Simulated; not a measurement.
# Li2As: which structure is lowest

Which of 2 starting structures gives the lowest energy for Li2As? Each is relaxed alike.

Method: DFT PBE, scalar-relativistic, plane waves, PAW.

**1. The structure to begin with**

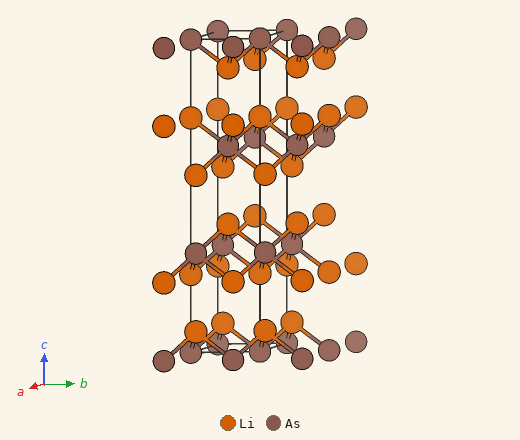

The starting structure, seen slightly off an axis (lithium orange, arsenic brown). 2×2×1 cells are drawn. Atoms on the faces are drawn again on the opposite ones. The cell drawn here is the conventional one.

Structure file:

```
CELL_PARAMETERS angstrom
1.64520 0.94986 4.96892
-1.64520 0.94986 4.96892
0.00000 -1.89971 4.96892
ATOMIC_POSITIONS crystal
Li 0.75000 0.75000 0.75000
Li 0.25000 0.25000 0.25000
As 0.00000 0.00000 0.00000
```

This is candidate A: anti-cadmium chloride type (R-3m, No. 166).

**2. Probe: one point at the start (candidate A)**

Input file input.yaml:

```yaml
crystal:
  lattice:
    - [1.6451977898, 0.9498553868, 4.968918188]
    - [-1.6451977898, 0.9498553868, 4.968918188]
    - [0.0, -1.8997107736, 4.968918188]
  atoms:
    - { symbol: Li, position: [0.75, 0.75, 0.75] }
    - { symbol: Li, position: [0.25, 0.25, 0.25] }
    - { symbol: As, position: [0.0, 0.0, 0.0] }
basis:
  ecutwfc: 420
kpoints:
  mp_grid: { grid: [6, 6, 6] }
hamiltonian:
  xc: pbe
scf:
  occupations: { method: gaussian, width: 0.1 }
  lower_state_search: "off"
output:
  forces: true
  stress: true
  eigenvalues: true
```

Started as:

```
dft run input.yaml --threads 1 --pin off --max-ram 2560MiB --backend cpu --events-out ev --progress --plain --runs-dir out
```

The log of the run, shortened:

```text
[...]
SCF converged after 8 iterations
Free energy (F): -5265.549174 eV
[...]
E sigma→0 (E₀):  -5265.542298 eV
Entropy (-TS):   -0.013753 eV (-4.584 meV/atom)
Fermi energy:    6.247582 eV
[...]
--- Forces (eV/Å), atoms counted from 1 ---
  atom   1  Li     0.00000000     0.00000000     1.43773470
  atom   2  Li    -0.00000000    -0.00000000    -1.43773470
  atom   3  As     0.00000000     0.00000000     0.00000000
[...]
--- Stress (GPa, compression-positive) ---
       17.551954      -0.000000       0.000000
       -0.000000      17.551954       0.000000
        0.000000       0.000000      10.205581
  P = ⅓ Tr σ = 15.1032 GPa (151.032 kbar)
--- Band table (eV; the first three rows and the last of 32) ---
  k-point 0: bands = ["-39.7536", "-39.7344", "-28.8736", "-28.8736", "-28.8024", "-28.8024", "-28.7740", "-5.8374", "3.5683", "4.9545", "8.6971", "8.6971", "14.1097", "14.1097", "14.7352"]
[...]
```

Run time: 0.84 s. Hardware: 1 thread of Intel Xeon 6975P-C (Granite Rapids), shared host; peak memory 0.36 GiB.

Read-out: pressure 15.1 GPa, largest force 1.44 eV/Å, gap on this mesh none (metal). With stress or forces this large, a rough relaxation on a coarse mesh goes ahead of the careful one.

**3. Rough relaxation on the coarse mesh (candidate A)**

input.yaml: that of step 2 with these lines changed.

```diff
@@ -22 +22,6 @@
   eigenvalues: true
+relax:
+  adjacent_minimum: "off"
+  f_tol: 0.04
+  max_steps: 70
+  cell: { stress_tol: 0.4 }
```

Started as:

```
dft run input.yaml --threads 1 --pin off --max-ram 2560MiB --backend cpu --events-out ev --progress --plain --runs-dir out
```

The log of the run:

```text
Warning: RAYON_NUM_THREADS=1 ignored (pool sized by the plan → 1); use --threads N
basis.fft_grid_basis auto: the FFT boxes are laid along the combinations [[1, 0, -1], [0, 1, -1], [0, 0, 1]] of the cell's own vectors, 3.290, 3.290 and 5.320 Å long. The dense box has 24×24×36 points. Along the cell's own vectors, as sized, it would have 36×36×36, 2.25 times as many. Of the 12 symmetry operations that the crystal satisfies within crystal.symmetry.tolerance (time reversal apart; of a slab, those that keep its plane) the dense box along the cell's own vectors carries 12, and the one as laid loses 8 of those. basis.fft_grid_basis: typed keeps the cell's own vectors: state it where this run's energies or levels are differenced outside the engine with another run's, or held beside a run that keeps those vectors.
Engine: dft, x86_64-unknown-linux-gnu
Pseudopotentials: kind: paw
Pseudopotential: Li, paw, valence charge 3, recommended cutoff 420 eV (normal), Li.paw
Pseudopotential: As, paw, valence charge 15, recommended cutoff 420 eV (normal), As.paw
Functional definition: PBE
  parameter kappa = 0.804
  parameter beta = 0.06672455060314922
  exchange = pbe_x(kappa = kappa, mu = beta*pi^2/3)
  correlation = pbe_c(beta = beta)
Crystal: 3 atoms, lattice volume = 46.590 Å³
Basis set: ecut = 420 eV, 935 PW (Γ), FFT grids on a1−a3, a2−a3, a3, exchange–correlation on 48×48×72 points (8 copies of the dense FFT grid, shifted against one another)
Bands: 15, of which v1, the nominal top of the filled ones, is band 11 counted from 1 (10 counted from 0)
Symmetry: 12 space group operations
Space group: R-3m (ITA 166), of the structure as read, at distance tolerance 3.6e-5 Å
k-points: 32 of 216
Non-local potential: Li, projectors of the file, l = 0: 3, l = 1: 2, l = 2: 1
Non-local potential: As, projectors of the file, l = 0: 2, l = 1: 2, l = 2: 3, l = 3: 1
PAW form: soft (Blöchl's): semilocal exchange-correlation on the pseudo side does not see the compensation charge
PAW one-centre angular grid: Li, 110 points (default); XC on 64 Gauss nodes
PAW one-centre angular grid: As, 590 points (default); XC on 64 Gauss nodes
Initial density: superposition of atomic densities (neutral atoms: chi_scale 0, normalization atom), corrected by the library's trained network
Initial wavefunctions: pseudopotential atomic-orbital guess
Functional: x = pbe(κ = 0.804, μ = 0.2195149727645171), c = pbe(β = 0.06672455060314922)
SCF iter   1: F=—  HF=-5265.551611 eV  |F-HF|=—  |Δ(HF+E_count)|=         —  Δρ=2.12e-3  dr2=8.85e-3  ethr=1.77e-3  ⟨swp⟩=5.1  Hψ=2350  notcnv=0
preconditioner: auto → Kerker (q_TF=auto, 2.389 Å⁻¹)  [metal: Δε(μ)=0.035 eV  Ē_g=9.847 eV  σ=0.100 eV  W_gap=0.19  n_scr=14 (ndim 8)  ℏωp=14.4 eV  f_vac=0.000  D(μ)=2.62/eV (n_scr^D=28)]
SCF iter   2: F=—  HF=-5265.550403 eV  |F-HF|=—  |Δ(HF+E_count)|=   1.21e-3  Δρ=1.45e-3  dr2=4.56e-3  ethr=4.21e-5  ⟨swp⟩=1.0  Hψ=736  notcnv=0
SCF iter   3: F=—  HF=-5265.549493 eV  |F-HF|=—  |Δ(HF+E_count)|=   9.10e-4  Δρ=6.09e-4  dr2=6.55e-4  ethr=2.17e-5  ⟨swp⟩=2.4  Hψ=759  notcnv=0
SCF iter   4: F=—  HF=-5265.549211 eV  |F-HF|=—  |Δ(HF+E_count)|=   2.81e-4  Δρ=2.94e-4  dr2=3.68e-5  ethr=3.12e-6  ⟨swp⟩=2.0  Hψ=735  notcnv=0
SCF iter   5: F=—  HF=-5265.549184 eV  |F-HF|=—  |Δ(HF+E_count)|=   2.69e-5  Δρ=1.34e-4  dr2=2.92e-5  ethr=1.75e-7  ⟨swp⟩=2.0  Hψ=736  notcnv=0
SCF iter   6: F=—  HF=-5265.549174 eV  |F-HF|=—  |Δ(HF+E_count)|=   1.01e-5  Δρ=5.36e-5  dr2=1.58e-6  ethr=1.39e-7  ⟨swp⟩=2.5  Hψ=742  notcnv=0
SCF iter   7: F=—  HF=-5265.549174 eV  |F-HF|=—  |Δ(HF+E_count)|=   4.16e-7  Δρ=1.36e-5  dr2=3.52e-7  ethr=7.52e-9  ⟨swp⟩=2.0  Hψ=737  notcnv=0
SCF iter   8: F=-5265.549174 eV  HF=-5265.549174 eV  |F-HF|=1.14e-9  |Δ(HF+E_count)|=   4.88e-8  Δρ=2.18e-6  dr2=3.01e-9  ethr=4.76e-10  ⟨swp⟩=5.2  Hψ=1646  notcnv=0
SCF 1 converged in 8 iterations: F = -5265.549174 eV  dr2 = 3.01e-9
relax step   1: F+E_penalty+E_count = -5265.54917386 eV  Δ(F+E_penalty+E_count) = +0.000e0 eV  max|allowed force component| = 1.438e0 eV/Å  Δτ_max = 0.0000 Å  P = +15.103 GPa  Ω = 46.590 Å³  (8 SCF iters, dr2 threshold 1.00e-7 eV, accepted)
Crystal: 3 atoms, lattice volume = 50.743 Å³
Basis set: ecut = 420 eV, 989 PW (Γ), FFT grids on a1−a3, a2−a3, a3, exchange–correlation on 48×48×72 points (8 copies of the dense FFT grid, shifted against one another)
Initial density: handed on by an earlier stage of this run
Initial wavefunctions: those handed on with the density
iter 1 solved again at ethr=4.88e-4 eV; its pass at ethr=3.10e-3 eV (dr2=1.02e-1 eV) is discarded
SCF iter   1: F=—  HF=-5266.108961 eV  |F-HF|=—  |Δ(HF+E_count)|=         —  Δρ=7.92e-3  dr2=1.02e-1  ethr=4.88e-4  ⟨swp⟩=1.0  Hψ=3367  notcnv=0
preconditioner: auto → Kerker (q_TF=auto, 2.355 Å⁻¹)  [metal: Δε(μ)=0.004 eV  Ē_g=9.172 eV  σ=0.100 eV  W_gap=0.02  n_scr=14 (ndim 8)  ℏωp=13.8 eV  f_vac=0.003  D(μ)=3.86/eV (n_scr^D=40)]
SCF iter   2: F=—  HF=-5266.095144 eV  |F-HF|=—  |Δ(HF+E_count)|=   1.38e-2  Δρ=4.39e-3  dr2=3.23e-2  ethr=4.88e-4  ⟨swp⟩=1.0  Hψ=480  notcnv=0
SCF iter   3: F=—  HF=-5266.088396 eV  |F-HF|=—  |Δ(HF+E_count)|=   6.75e-3  Δρ=1.31e-3  dr2=3.91e-3  ethr=1.54e-4  ⟨swp⟩=2.0  Hψ=721  notcnv=0
SCF iter   4: F=—  HF=-5266.087200 eV  |F-HF|=—  |Δ(HF+E_count)|=   1.20e-3  Δρ=7.01e-4  dr2=6.72e-4  ethr=1.86e-5  ⟨swp⟩=2.0  Hψ=661  notcnv=0
SCF iter   5: F=—  HF=-5266.087161 eV  |F-HF|=—  |Δ(HF+E_count)|=   3.98e-5  Δρ=3.77e-4  dr2=2.14e-4  ethr=3.20e-6  ⟨swp⟩=2.0  Hψ=590  notcnv=0
SCF iter   6: F=—  HF=-5266.087120 eV  |F-HF|=—  |Δ(HF+E_count)|=   4.03e-5  Δρ=1.04e-4  dr2=1.09e-5  ethr=1.02e-6  ⟨swp⟩=1.2  Hψ=486  notcnv=0
SCF iter   7: F=—  HF=-5266.087121 eV  |F-HF|=—  |Δ(HF+E_count)|=   8.58e-7  Δρ=2.69e-5  dr2=8.22e-7  ethr=5.18e-8  ⟨swp⟩=2.9  Hψ=746  notcnv=0
SCF iter   8: F=—  HF=-5266.087121 eV  |F-HF|=—  |Δ(HF+E_count)|=   3.30e-8  Δρ=1.31e-5  dr2=3.43e-7  ethr=1.43e-9  ⟨swp⟩=5.1  Hψ=2251  notcnv=0
SCF iter   9: F=-5266.087121 eV  HF=-5266.087121 eV  |F-HF|=3.01e-9  |Δ(HF+E_count)|=   4.16e-8  Δρ=2.21e-6  dr2=7.46e-9  ethr=1.43e-9  ⟨swp⟩=4.1  Hψ=1439  notcnv=0
SCF 2 converged in 9 iterations: F = -5266.087121 eV  dr2 = 7.46e-9
relax step   2: F+E_penalty+E_count = -5266.08712117 eV  Δ(F+E_penalty+E_count) = -5.379e-1 eV  max|allowed force component| = 5.751e-1 eV/Å  Δτ_max = 0.0927 Å  P = +6.806 GPa  Ω = 50.743 Å³  energy of the carried Pulay correction = -2.747e-4 eV  (9 SCF iters, dr2 threshold 3.00e-7 eV, accepted)
Crystal: 3 atoms, lattice volume = 54.306 Å³
Basis set: ecut = 420 eV, 1049 PW (Γ), FFT grids on a1−a3, a2−a3, a3, exchange–correlation on 48×48×72 points (8 copies of the dense FFT grid, shifted against one another)
iter 1 solved again at ethr=1.09e-5 eV; its pass at ethr=3.10e-3 eV (dr2=2.29e-3 eV) is discarded
SCF iter   1: F=—  HF=-5266.341830 eV  |F-HF|=—  |Δ(HF+E_count)|=         —  Δρ=2.84e-3  dr2=2.22e-3  ethr=1.09e-5  ⟨swp⟩=2.3  Hψ=3891  notcnv=0
preconditioner: auto → Kerker (q_TF=auto, 2.329 Å⁻¹)  [metal: Δε(μ)=0.048 eV  Ē_g=8.961 eV  σ=0.100 eV  W_gap=0.25  n_scr=14 (ndim 8)  ℏωp=13.3 eV  f_vac=0.005  D(μ)=2.52/eV (n_scr^D=22)]
SCF iter   2: F=—  HF=-5266.341422 eV  |F-HF|=—  |Δ(HF+E_count)|=   4.08e-4  Δρ=1.66e-3  dr2=8.41e-4  ethr=1.06e-5  ⟨swp⟩=1.0  Hψ=491  notcnv=0
SCF iter   3: F=—  HF=-5266.341386 eV  |F-HF|=—  |Δ(HF+E_count)|=   3.51e-5  Δρ=1.79e-4  dr2=3.41e-5  ethr=4.00e-6  ⟨swp⟩=2.8  Hψ=799  notcnv=0
SCF iter   4: F=—  HF=-5266.341326 eV  |F-HF|=—  |Δ(HF+E_count)|=   6.07e-5  Δρ=1.14e-4  dr2=1.10e-5  ethr=1.63e-7  ⟨swp⟩=2.0  Hψ=761  notcnv=0
SCF iter   5: F=—  HF=-5266.341327 eV  |F-HF|=—  |Δ(HF+E_count)|=   1.04e-6  Δρ=3.04e-5  dr2=9.71e-7  ethr=5.21e-8  ⟨swp⟩=3.0  Hψ=816  notcnv=0
SCF iter   6: F=-5266.341327 eV  HF=-5266.341327 eV  |F-HF|=5.78e-8  |Δ(HF+E_count)|=   9.08e-8  Δρ=9.44e-6  dr2=8.52e-8  ethr=1.43e-9  ⟨swp⟩=6.9  Hψ=2649  notcnv=0
SCF 3 converged in 6 iterations: F = -5266.341327 eV  dr2 = 8.52e-8
relax step   3: F+E_penalty+E_count = -5266.34132681 eV  Δ(F+E_penalty+E_count) = -2.542e-1 eV  max|allowed force component| = 1.589e-1 eV/Å  Δτ_max = 0.0402 Å  P = +2.726 GPa  Ω = 54.306 Å³  energy of the carried Pulay correction = -4.924e-4 eV  (6 SCF iters, dr2 threshold 3.00e-7 eV, accepted)
[... from here on, the SCF cycles and remarks between the steps are left out ...]
relax step   4: F+E_penalty+E_count = -5266.53535232 eV  Δ(F+E_penalty+E_count) = -1.940e-1 eV  max|allowed force component| = 1.396e-1 eV/Å  Δτ_max = 0.0169 Å  P = +0.293 GPa  Ω = 56.273 Å³  energy of the carried Pulay correction = -6.062e-4 eV  (5 SCF iters, dr2 threshold 3.00e-7 eV, accepted)
relax step   5: F+E_penalty+E_count = -5266.65217309 eV  Δ(F+E_penalty+E_count) = -1.168e-1 eV  max|allowed force component| = 1.285e-1 eV/Å  Δτ_max = 0.0527 Å  P = -0.419 GPa  Ω = 55.398 Å³  energy of the carried Pulay correction = -5.561e-4 eV  (7 SCF iters, dr2 threshold 3.00e-7 eV, accepted)
relax step   6: F+E_penalty+E_count = -5266.74161947 eV  Δ(F+E_penalty+E_count) = -8.945e-2 eV  max|allowed force component| = 1.004e-1 eV/Å  Δτ_max = 0.0514 Å  P = -0.122 GPa  Ω = 53.488 Å³  energy of the carried Pulay correction = -4.438e-4 eV  (7 SCF iters, dr2 threshold 3.00e-7 eV, accepted)
relax step   7: F+E_penalty+E_count = -5266.77951134 eV  Δ(F+E_penalty+E_count) = -3.789e-2 eV  max|allowed force component| = 2.875e-5 eV/Å  Δτ_max = 0.0093 Å  P = +0.088 GPa  Ω = 52.621 Å³  energy of the carried Pulay correction = -3.914e-4 eV  (7 SCF iters, dr2 threshold 3.00e-7 eV, accepted)
relax step   8: F+E_penalty+E_count = -5266.81365696 eV  Δ(F+E_penalty+E_count) = -3.415e-2 eV  max|allowed force component| = 6.832e-4 eV/Å  Δτ_max = 0.0000 Å  P = +1.040 GPa  Ω = 52.621 Å³  stress off target by 1.49e0 GPa  SCF on the basis re-selected at this cell (its energy is not comparable with the rows above)  (6 SCF iters)
relax step   9: F+E_penalty+E_count = -5266.82792510 eV  Δ(F+E_penalty+E_count) = -1.427e-2 eV  max|allowed force component| = 1.627e-2 eV/Å  Δτ_max = 0.0580 Å  P = +0.273 GPa  Ω = 54.366 Å³  energy of the carried Pulay correction = -1.152e-4 eV  (5 SCF iters, dr2 threshold 3.00e-7 eV, accepted)
relax step  10: F+E_penalty+E_count = -5266.82849465 eV  Δ(F+E_penalty+E_count) = -5.696e-4 eV  max|allowed force component| = 3.204e-2 eV/Å  Δτ_max = 0.0064 Å  P = -0.106 GPa  Ω = 55.106 Å³  energy of the carried Pulay correction = -1.775e-4 eV  (4 SCF iters, dr2 threshold 3.00e-7 eV, accepted)
Basis set: ecut = 420 eV, 1069 PW (Γ), FFT grids on a1−a3, a2−a3, a3, exchange–correlation on 60×60×60 points (8 copies of the dense FFT grid, shifted against one another)
iter 1 solved again at ethr=7.03e-7 eV; its pass at ethr=3.10e-3 eV (dr2=1.48e-4 eV) is discarded
SCF iter   1: F=—  HF=-5266.828474 eV  |F-HF|=—  |Δ(HF+E_count)|=         —  Δρ=1.56e-4  dr2=6.15e-7  ethr=7.03e-7  ⟨swp⟩=2.0  Hψ=3180  notcnv=0
preconditioner: auto → LDOS  [metal: Δε(μ)=0.053 eV  Ē_g=9.166 eV  σ=0.100 eV  W_gap=0.29  n_scr=14 (ndim 8)  ℏωp=13.2 eV  f_vac=0.013  D(μ)=1.92/eV (n_scr^D=14)  β→1.0]
SCF iter   2: F=—  HF=-5266.828680 eV  |F-HF|=—  |Δ(HF+E_count)|=   2.06e-4  Δρ=9.13e-6  dr2=4.12e-8  ethr=2.93e-9  ⟨swp⟩=2.0  Hψ=812  notcnv=0
SCF iter   3: F=—  HF=-5266.828680 eV  |F-HF|=—  |Δ(HF+E_count)|=   2.67e-8  Δρ=3.66e-6  dr2=6.52e-9  ethr=1.96e-10  ⟨swp⟩=2.0  Hψ=746  notcnv=0
SCF iter   4: F=-5266.828680 eV  HF=-5266.828680 eV  |F-HF|=3.27e-8  |Δ(HF+E_count)|=   3.20e-8  Δρ=2.28e-6  dr2=1.57e-9  ethr=9.14e-12  ⟨swp⟩=4.1  Hψ=1549  notcnv=0
SCF 11 converged in 4 iterations: F = -5266.828680 eV  dr2 = 1.57e-9
relax step  11: F+E_penalty+E_count = -5266.82867997 eV  Δ(F+E_penalty+E_count) = -1.853e-4 eV  max|allowed force component| = 3.218e-2 eV/Å  Δτ_max = 0.0000 Å  P = -0.108 GPa  Ω = 55.106 Å³  stress off target by 1.44e-1 GPa  SCF on the basis re-selected at this cell (its energy is not comparable with the rows above)  (4 SCF iters)
basis re-selected at this cell: Δ(F+E_penalty+E_count) = -1.853e-4 eV, ΔP = -0.002 GPa vs the last step (what re-selecting the basis moved, of the pressure what is left beyond the Pulay correction that the steps carried, after the strain that the cell walked since its last selection, with what the two solves' SCF thresholds leave and, on support functions, any second-order correction that the steps lacked; it is no measure of the basis error at this ecutwfc). The dense FFT grid was sized anew with the basis: this SCF ran on 30×30×30 points, the steps before it on 27×27×30, so part of this shift can come from that change (see relax.cell in the input reference). This SCF's stress stands 1.44e-1 GPa from its target on what of the cell is left free (relax.cell.stress_tol is 4.00e-1 GPa) and its largest allowed force component is 3.22e-2 eV/Å (relax.f_tol is 4.00e-2 eV/Å): within both
SCF converged after 4 iterations
Free energy (F): -5266.828680 eV
Harris-Foulkes:  -5266.828680 eV  (|F-HF|=3.27e-8)
Internal energy: -5266.819100 eV  (E = F + TS)
E sigma→0 (E₀):  -5266.823890 eV
Entropy (-TS):   -0.009580 eV (-3.193 meV/atom)
Fermi energy:    3.596995 eV
--- Per-component energies (eV) ---
  E_band       = -469.545820
  E_kinetic    = 146.966895
  E_local      = -2368.905452  (includes V_loc(G=0)·N_el)
  E_nonlocal   = -737.033881
  E_hartree    = 1194.681722
  E_xc         = -100.432018
  E_vxc        = -106.578849  (∫ρ·V_xc dr)
  E_paw        = -1877.230165  (= ΣΔE_a)
  E_vpaw       = 206.643055  (= ΣTr[D̂ρ^β])
  E_aug_tail   = 0.000057  (compensation charges beyond the density's cutoff)
  E_ewald      = -1524.866257
  E_smearing   = -0.009580  (= −TS)
  E_closure    = 0.000000  (closes the sum)
  Σ components = -5266.828680   (vs F -5266.828680, Δ=0.00e0)
--- Forces (eV/Å), atoms counted from 1 ---
  atom   1  Li     0.00000000    -0.00000000    -0.03217553
  atom   2  Li    -0.00000000     0.00000000     0.03217553
  atom   3  As    -0.00000000     0.00000000    -0.00000000
  max |Σ_I F_I| component: 1.85e-17 eV/Å
--- Stress (GPa, compression-positive) ---
       -0.144202       0.000000      -0.000000
        0.000000      -0.144202       0.000000
       -0.000000       0.000000      -0.035730
  P = ⅓ Tr σ = -0.1080 GPa (-1.080 kbar)
--- Band table (eV; the first three rows and the last of 32) ---
  k-point 0: bands = ["-41.3544", "-41.3276", "-30.5594", "-30.5594", "-30.4842", "-30.4842", "-30.4619", "-6.1638", "3.9635", "4.7188", "4.7188", "7.0481", "8.4595", "9.2114", "9.2114"]
  k-point 1: bands = ["-41.3525", "-41.3292", "-30.5593", "-30.5592", "-30.4843", "-30.4842", "-30.4618", "-6.0237", "3.2433", "3.8708", "4.4656", "7.5900", "9.0790", "9.4580", "10.0228"]
  k-point 2: bands = ["-41.3478", "-41.3336", "-30.5592", "-30.5587", "-30.4843", "-30.4842", "-30.4615", "-5.7015", "1.5595", "3.5552", "4.0698", "8.2704", "9.1961", "9.2047", "10.8579"]
  k-point 31: bands = ["-41.3487", "-41.3329", "-30.5594", "-30.5594", "-30.4840", "-30.4840", "-30.4614", "-5.7812", "0.8859", "4.1631", "4.1631", "8.9534", "9.8017", "9.8017", "11.8154"]
--- Relaxed structure (9 steps of the walk, 9 accepted, 2 SCFs on fresh bases) ---
  F+E_penalty+E_count = -5266.82867997 eV   max|allowed force component| = 3.218e-2 eV/Å   (the final SCF, on the basis selected at the relaxed cell)
  cell:  # Å, volume = 55.1059 Å³
    - [2.0640795751738827, 1.19169689835545, 3.7338315357293603]
    - [-2.0640795751738827, 1.19169689835545, 3.7338315357293603]
    - [3.851501317936377e-18, -2.3833937967109, 3.7338315357293603]
  atoms:
    - { symbol: Li, position: [0.7641937625387799, 0.7641937625387799, 0.7641937625387799] }
    - { symbol: Li, position: [0.23580623746122023, 0.23580623746122023, 0.23580623746122023] }
    - { symbol: As, position: [-7.758109334615372e-20, -7.758109334615227e-20, -7.758109334615246e-20] }
```

It took 9.7 s on 1 thread of Intel Xeon 6975P-C (Granite Rapids), shared host; peak memory 0.37 GiB.

The steps of the relaxation:

```csv
step,E - E(step 1) (eV/cell),largest force component (eV/Å),pressure (GPa),volume (Å³)
1,0.0000,1.4377,15.10,46.59
2,-0.5379,0.5751,6.81,50.74
3,-0.7922,0.1589,2.73,54.31
4,-0.9862,0.1396,0.29,56.27
5,-1.1030,0.1285,-0.42,55.40
6,-1.1924,0.1004,-0.12,53.49
7,-1.2303,0.0000,0.09,52.62
8,-1.2645,0.0007,1.04,52.62
9,-1.2788,0.0163,0.27,54.37
10,-1.2793,0.0320,-0.11,55.11
11,-1.2795,0.0322,-0.11,55.11
```

Step 1 is the start. Steps 8, 11 each repeat the geometry before them on a plane-wave basis chosen anew, so the energy can jump there without any move.

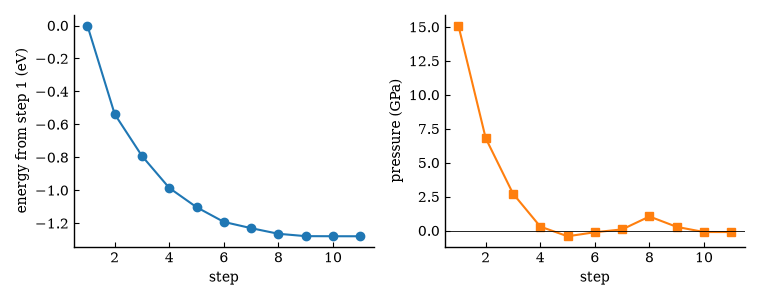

Energy and pressure along the relaxation.

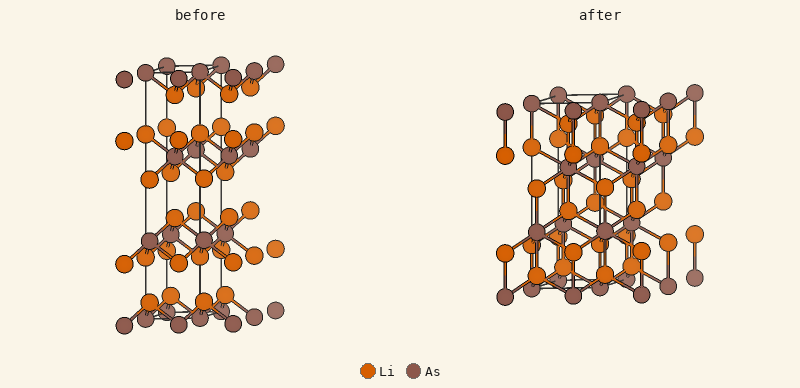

The structure before (left) and after (right) the relaxation, drawn at the same scale.

Lengths and angles in the start's conventional setting:

|  | before | after | change |
| --- | --- | --- | --- |
| a (Å) | 3.290 | 4.128 | +25.5 % |
| b (Å) | 3.290 | 4.128 | +25.5 % |
| c (Å) | 14.907 | 11.201 | -24.9 % |
| volume (Å³/atom) | 15.53 | 18.37 | +18.3 % |
| shortest distance (Å) | 2.270 | 2.622 | +15.5 % |
| space group (0.01 Å) | R-3m | R-3m | same |

Forces and stress were held to the start's 12 operations: a distortion of lower symmetry was not tested.

(Part 1 of 3 ends here.)
